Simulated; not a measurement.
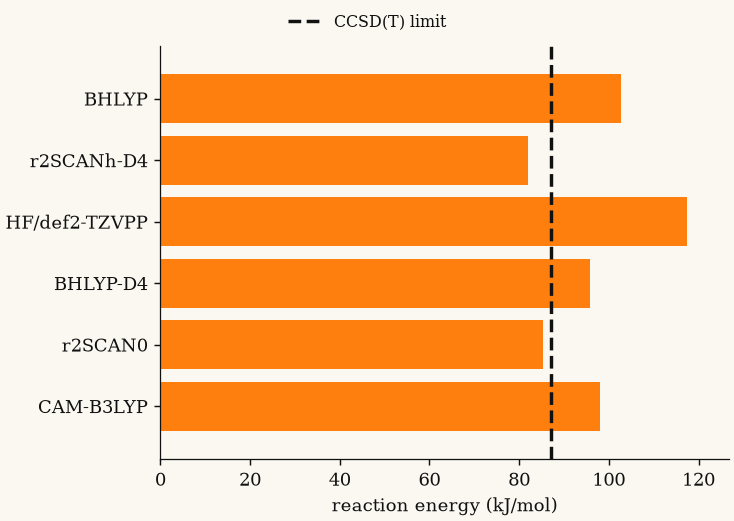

Electronic reaction energy of CH₇BOSi (BO[SiH2]C) + SiH₄S ([SiH3]S) → CH₈SSi₂ (C[SiH2][SiH2]S) + BH₃O (BO) (SMILES in brackets) at several levels (functionals in def2-TZVPP unless a basis is named), isolated molecules at PBE0-D4 triple-zeta geometries, minima by their frequencies, no zero-point or thermal terms. The line is frozen-core CCSD(T) at the basis limit (MP2 extrapolated from triple and quadruple zeta, plus CCSD(T) less MP2 in a smaller set). No dispersion term is added to BHLYP, r2SCAN0 and CAM-B3LYP.

### What do zero-point energy and temperature add?

Zero-point change 6.0 kJ/mol; at 298.15 K and 1 bar the CCSD(T) limit plus thermal terms gives an enthalpy of reaction of 94.3 and a free energy of 94.3 kJ/mol (harmonic PBE0-D4 modes, ideal gas).

### Give the values.

| level | kJ/mol | less CCSD(T) limit |
| --- | --- | --- |
| BHLYP | 102.6 | 15.5 |
| r2SCANh-D4 | 82.0 | −5.1 |
| HF/def2-TZVPP | 117.4 | 30.2 |
| BHLYP-D4 | 95.7 | 8.5 |
| r2SCAN0 | 85.4 | −1.8 |
| CAM-B3LYP | 98.0 | 10.8 |
| CCSD(T) limit | 87.2 | 0.0 |

Known limits of this run: one conformer of each flexible molecule.
